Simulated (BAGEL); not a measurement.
**HF/3-21G (density fitting with qzvpp-jkfit) run of CH4SSi (SMILES C[Si]S)**

Aim: the vertical singlet–triplet gap of CH4SSi at HF/3-21G (density fitting with qzvpp-jkfit), from 2 runs. 

The calculation is run with BAGEL 1.2.2.

**1. The molecule**

The species is CH4SSi (7 atoms), meant as a singlet with charge 0. As SMILES, `C[Si]S`. The coordinates come from a PBE0-D4/def2-TZVP relaxation. This is one conformer, not always the lowest.

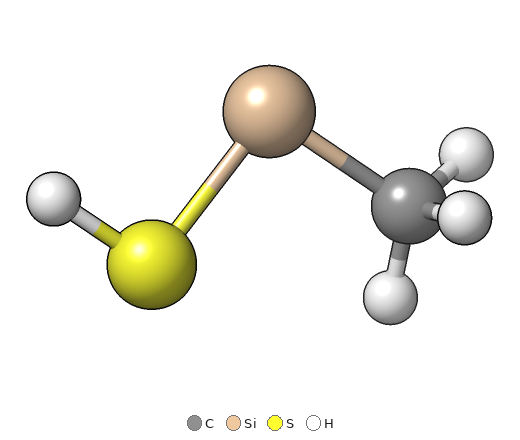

Viewed from a chosen angle; carbon grey, silicon light orange, sulfur yellow, hydrogen white.

**2. A single-point energy at HF/3-21G (density fitting with qzvpp-jkfit)**

hf.json

```json
{ "bagel": [

{
  "title": "molecule",
  "basis": "3-21g",
  "df_basis": "qzvpp-jkfit",
  "angstrom": true,
  "geometry": [
    { "atom": "C", "xyz": [   -0.832900,    0.619900,   -0.259300 ] },
    { "atom": "Si", "xyz": [    0.524600,    0.221700,    1.009400 ] },
    { "atom": "S", "xyz": [    1.327900,   -1.447800,   -0.043800 ] },
    { "atom": "H", "xyz": [   -1.182900,   -0.218500,   -0.865200 ] },
    { "atom": "H", "xyz": [   -0.416500,    1.374800,   -0.940400 ] },
    { "atom": "H", "xyz": [   -1.686600,    1.089200,    0.237000 ] },
    { "atom": "H", "xyz": [    2.327500,   -1.707400,    0.816400 ] }
  ]
},
{
  "title": "hf"
},
{
  "title": "print",
  "file": "orbitals.molden",
  "orbitals": true
}

]}
```

On the command line:

```bash
BAGEL_NUM_THREADS=1 BAGEL hf.json > hf.out
```

The log of the run:

```text
* using 1 threads per process

  ===============================================================
  ===============================================================

  *** Geometry ***

  { "atom" : "C", "xyz" : [     -1.573953,      1.171441,     -0.490006 ] },
  { "atom" : "Si", "xyz" : [      0.991350,      0.418952,      1.907490 ] },
  { "atom" : "S", "xyz" : [      2.509367,     -2.735945,     -0.082770 ] },
  { "atom" : "H", "xyz" : [     -2.235357,     -0.412905,     -1.634991 ] },
  { "atom" : "H", "xyz" : [     -0.787071,      2.597995,     -1.777098 ] },
  { "atom" : "H", "xyz" : [     -3.187212,      2.058290,      0.447865 ] },
  { "atom" : "H", "xyz" : [      4.398338,     -3.226518,      1.542772 ] },

  Number of auxiliary basis functions:      403

  Since a DF basis is specified, we compute 2- and 3-index integrals:
    o Being stored without compression. Storage requirement is 0.006 GB

  Number of basis functions:       43
  Number of electrons      :       40

    * METHOD: MOLECULE                             0.30

  *** RHF ***

  === Nuclear Repulsion ===
   132.1617092644

      * DIIS with orbital gradients will be used.

  === RHF iteration (3-21g) ===
      0       -722.87214440          0.01748965           0.04
      1       -722.92698271          0.00659393           0.03
      2       -722.93534363          0.00124911           0.04
      3       -722.93593139          0.00020913           0.04
      4       -722.93596560          0.00005899           0.04
      5       -722.93596805          0.00001901           0.05
      6       -722.93596824          0.00000634           0.05
      7       -722.93596827          0.00000158           0.04
      8       -722.93596828          0.00000049           0.05
      9       -722.93596828          0.00000014           0.05
     10       -722.93596828          0.00000006           0.05
     11       -722.93596828          0.00000003           0.05
     12       -722.93596828          0.00000001           0.04
     13       -722.93596828          0.00000000           0.04
    * SCF iteration converged.

    * Permanent dipole moment:
           (    0.242405,    -0.501285,    -0.265568) a.u.

    * METHOD: HF                                   0.81

    * METHOD: PRINT                                0.00

  ===============================================================
```

It took 1.6 s on 1 thread of Intel Xeon at 2.50GHz (Skylake/Cascade Lake), shared host.

**3. The triplet, same level**

input.json

```json
{ "bagel" : [

{
  "title" : "molecule",
  "basis" : "3-21g",
  "df_basis" : "qzvpp-jkfit",
  "angstrom" : true,
  "geometry" : [
    { "atom" : "C", "xyz" : [   -0.832900,    0.619900,   -0.259300 ] },
    { "atom" : "Si", "xyz" : [    0.524600,    0.221700,    1.009400 ] },
    { "atom" : "S", "xyz" : [    1.327900,   -1.447800,   -0.043800 ] },
    { "atom" : "H", "xyz" : [   -1.182900,   -0.218500,   -0.865200 ] },
    { "atom" : "H", "xyz" : [   -0.416500,    1.374800,   -0.940400 ] },
    { "atom" : "H", "xyz" : [   -1.686600,    1.089200,    0.237000 ] },
    { "atom" : "H", "xyz" : [    2.327500,   -1.707400,    0.816400 ] }
  ]
},
{ "title" : "uhf", "nopen" : 2 },
{ "title" : "print", "file" : "orbitals.molden", "orbitals" : true }

]}
```

On the command line:

```bash
BAGEL_NUM_THREADS=1 BAGEL input.json > input.out
```

The log of the run:

```text
* using 1 threads per process

  ===============================================================
  ===============================================================

  *** Geometry ***

  { "atom" : "C", "xyz" : [     -1.573953,      1.171441,     -0.490006 ] },
  { "atom" : "Si", "xyz" : [      0.991350,      0.418952,      1.907490 ] },
  { "atom" : "S", "xyz" : [      2.509367,     -2.735945,     -0.082770 ] },
  { "atom" : "H", "xyz" : [     -2.235357,     -0.412905,     -1.634991 ] },
  { "atom" : "H", "xyz" : [     -0.787071,      2.597995,     -1.777098 ] },
  { "atom" : "H", "xyz" : [     -3.187212,      2.058290,      0.447865 ] },
  { "atom" : "H", "xyz" : [      4.398338,     -3.226518,      1.542772 ] },

  Number of auxiliary basis functions:      403

  Since a DF basis is specified, we compute 2- and 3-index integrals:
    o Being stored without compression. Storage requirement is 0.006 GB

  Number of basis functions:       43
  Number of electrons      :       40

    * METHOD: MOLECULE                             0.28

  *** Open-shell HF ***

  === Nuclear Repulsion ===
   132.1617092644

      * DIIS with orbital gradients will be used.

  === UHF iteration (3-21g) ===
      0       -722.81494806          0.03098058           0.07
      1       -722.87320460          0.01075459           0.08
      2       -722.88155874          0.00529979           0.08
      3       -722.88340817          0.00153378           0.08
      4       -722.88427087          0.00051387           0.08
      5       -722.88445472          0.00016952           0.08
      6       -722.88449318          0.00005920           0.08
      7       -722.88450519          0.00002779           0.10
      8       -722.88450953          0.00000867           0.10
      9       -722.88450993          0.00000331           0.10
     10       -722.88450999          0.00000181           0.10
     11       -722.88451000          0.00000118           0.08
     12       -722.88451001          0.00000069           0.08
     13       -722.88451001          0.00000028           0.09
     14       -722.88451001          0.00000013           0.08
     15       -722.88451001          0.00000008           0.09
     16       -722.88451001          0.00000003           0.08
     17       -722.88451001          0.00000001           0.08
     18       -722.88451001          0.00000001           0.08
    * SCF iteration converged.

    * S^2 (UHF) is 2.0040

    * Permanent dipole moment:
           (    0.054860,    -0.737846,    -0.740848) a.u.

    * METHOD: UHF                                  1.80

    * METHOD: PRINT                                0.01

  ===============================================================
```

Run time: 2.7 s. Hardware: 1 thread of Intel Xeon at 2.50GHz (Skylake/Cascade Lake), shared host.

**4. Results**

Level: HF/3-21G (density fitting with qzvpp-jkfit).

| quantity | value |
| --- | --- |
| singlet: total energy | -722.93597 Eh |
| singlet: dipole moment | 1.57 D |
| singlet: HOMO energy | -8.94 eV |
| singlet: LUMO energy | 0.81 eV |
| singlet: HOMO–LUMO gap | 9.76 eV |
| triplet: total energy | -722.88451 Eh |
| triplet: dipole moment | 2.66 D |
| triplet: ⟨S²⟩ | 2.004 |
| vertical energy of the triplet above the singlet | 1.400 eV |

What this shows: At this shape the triplet lies 1.40 eV (32 kcal/mol) above the singlet.
